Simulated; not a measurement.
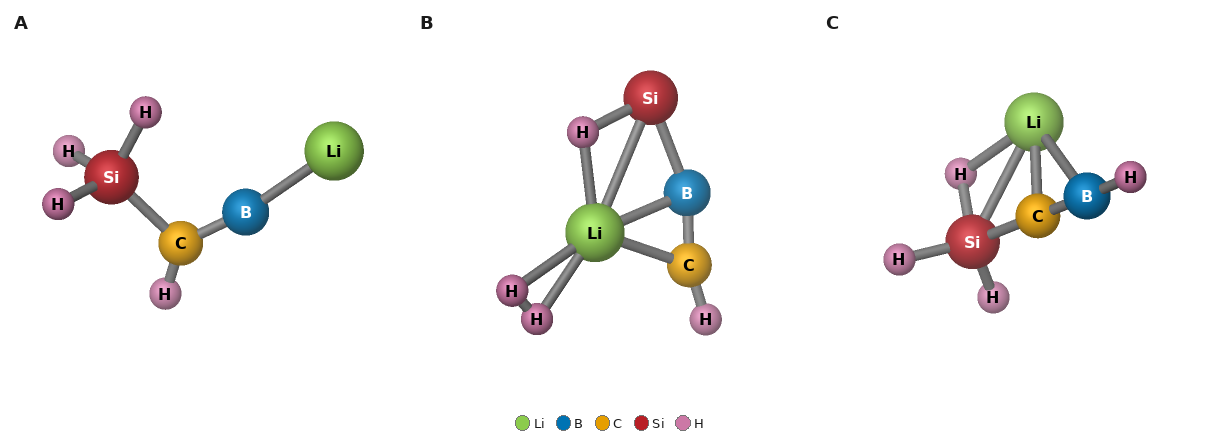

3 stationary structures of one formula. Geometries: PBE0-D4/def2-TZVP. Electronic energies: r2SCAN-D4/def2-TZVPP, without zero-point energy. No frequency run is at hand to confirm each as a minimum. Each is one conformer, not always the lowest.

Question: Which structure is the most stable?

Answer: C is lowest (Cs); A lies 107.3 kJ/mol above it (Cs), B lies 238.5 kJ/mol above it.

Cost: 3 timed runs behind this (r2SCAN-D4/def2-TZVPP; inputs of 8 atoms) took 4.2 to 4.6 s of wall time each, on 2 threads of Arm Neoverse V1. The hosts were shared with other jobs. The program was a development build.
